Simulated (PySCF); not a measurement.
## NMR shielding calculation, with input and output: C$_{5}$H$_{8}$N$_{2}$Si

- system: C$_{5}$H$_{8}$N$_{2}$Si, SMILES Cc1cnncc1[SiH3]
- method: GIAO B97-2/aug-cc-pVDZ NMR shielding, non-relativistic, gas phase (PySCF 2.14.0)

Some settings of this run were made unusual or wrong on purpose. The geometry comes from this level: GFN2-xTB.

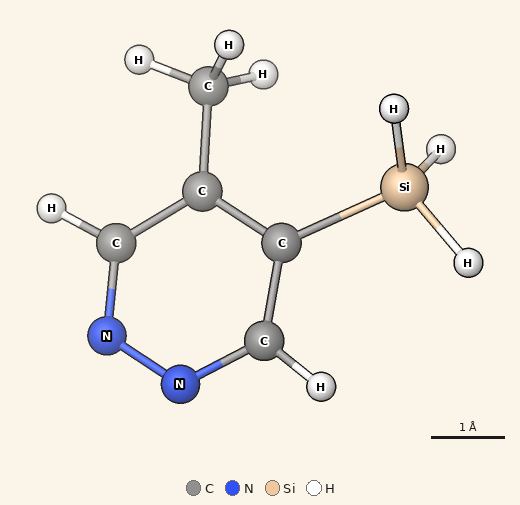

**Figure 1.** The structure (ball-and-stick view, seen at a tilt).

### Input file
```
{"job": {"kind": "nmr", "xc": "B97-2", "basis": "aug-cc-pVDZ", "pop": false, "scf": {"damp": 0.9, "max_cycle": 79}}, "charge": 0, "multiplicity": 1}
C      0.162354    -1.860015    -0.185473
C     -0.526392    -0.538106    -0.254069
C     -1.847340    -0.432150    -0.700120
N     -2.501486     0.707723    -0.779454
N     -1.919423     1.817137    -0.432555
C     -0.675595     1.802351    -0.001505
C      0.104340     0.647125     0.119699
Si     1.883764     0.730295     0.749682
H     -0.495850    -2.659529    -0.517786
H      0.479584    -2.065504     0.836123
H      1.053389    -1.852927    -0.812027
H     -2.405879    -1.306649    -1.007870
H     -0.273143     2.770588     0.264436
H      1.989334    -0.085194     1.961961
H      2.193529     2.128659     1.038211
H      2.771215     0.205138    -0.290664
```

The first line tells a small driver script what to run in PySCF; the rest is the geometry in Å.

Launched with:
```bash
OMP_NUM_THREADS=1 python <driver script> task.json out
```

### The program's output
```
damping 0.90 in the first 6 cycles
final grid: 132928 points
cycle   1  E = -594.2083466794  dE =  1.219e+00  |g| = 3.196e-01  |ddm| = 2.960e+01
cycle   2  E = -594.2172694782  dE = -8.923e-03  |g| = 2.643e-01  |ddm| = 5.148e-01
cycle   3  E = -594.2231366385  dE = -5.867e-03  |g| = 2.207e-01  |ddm| = 4.457e-01
cycle   4  E = -594.2270853625  dE = -3.949e-03  |g| = 1.857e-01  |ddm| = 3.885e-01
cycle   5  E = -594.2297953042  dE = -2.710e-03  |g| = 1.574e-01  |ddm| = 3.405e-01
cycle   6  E = -594.2341173794  dE = -4.322e-03  |g| = 1.016e-01  |ddm| = 2.926e+00
cycle   7  E = -594.2337509457  dE =  3.664e-04  |g| = 1.103e-01  |ddm| = 1.028e+00
cycle   8  E = -594.2367668754  dE = -3.016e-03  |g| = 2.221e-02  |ddm| = 5.924e-01
cycle   9  E = -594.2368652323  dE = -9.836e-05  |g| = 7.546e-03  |ddm| = 1.009e-01
cycle  10  E = -594.2368796299  dE = -1.440e-05  |g| = 1.875e-03  |ddm| = 3.413e-02
cycle  11  E = -594.2368805694  dE = -9.395e-07  |g| = 3.468e-04  |ddm| = 8.862e-03
cycle  12  E = -594.2368805885  dE = -1.906e-08  |g| = 2.313e-04  |ddm| = 2.746e-03
cycle  13  E = -594.2368806021  dE = -1.366e-08  |g| = 3.949e-05  |ddm| = 8.714e-04
cycle  14  E = -594.2368806025  dE = -4.260e-10  |g| = 7.319e-06  |ddm| = 3.464e-04
converged SCF energy = -594.2368806025

GIAO shielding tensors (ppm)
atom      isotropic    diamagn.    paramagn.     s11        s22        s33       span
  0 C      176.605     247.940     -71.336    161.483    171.906    196.425     34.942
  1 C       55.988     151.977     -95.988    -51.556     32.306    187.215    238.771
  2 C       50.263     260.259    -209.995    -67.630     71.028    147.392    215.022
  3 N     -154.719     306.476    -461.194   -537.150   -174.098    247.091    784.241
  4 N     -137.851     306.998    -444.849   -501.932   -165.853    254.233    756.165
  5 C       46.660     233.509    -186.849    -72.773     62.843    149.911    222.684
  6 C       70.297     258.260    -187.963    -25.458     43.155    193.192    218.650
  7 Si     479.592     893.707    -414.115    443.079    480.461    515.236     72.156
  8 H       29.595      29.019       0.576     24.821     28.539     35.425     10.604
  9 H       29.444      28.901       0.543     24.814     29.460     34.060      9.246
 10 H       29.441      28.899       0.543     24.813     29.455     34.056      9.244
 11 H       22.436      35.361     -12.925     18.326     19.932     29.049     10.724
 12 H       22.358      34.285     -11.927     18.568     19.129     29.378     10.810
 13 H       27.371      30.762      -3.391     23.738     26.442     31.933      8.195
 14 H       27.581      31.511      -3.930     23.905     26.143     32.694      8.790
 15 H       27.370      30.759      -3.388     23.735     26.446     31.930      8.195
```

### Outcome

```tsv
quantity	value
outcome	converged
total energy	−594.236881 hartree
HOMO	−6.29 eV
LUMO	−1.63 eV
dipole moment	4.49 D
isotropic shielding, C	46.7 to 176.6 ppm
isotropic shielding, N	−154.7 to −137.9 ppm
isotropic shielding, Si	479.6 ppm
isotropic shielding, H	22.4 to 29.6 ppm
hardware	1 CPU thread, shared host
wall time	54 s
peak memory	0.99 GiB
```

Some settings of this run were drawn to be unusual or wrong. It converged; results that depend on the unusual settings are not reference values.

Hardware: one thread of Intel Xeon Platinum 8488C. The machine was shared with other jobs.
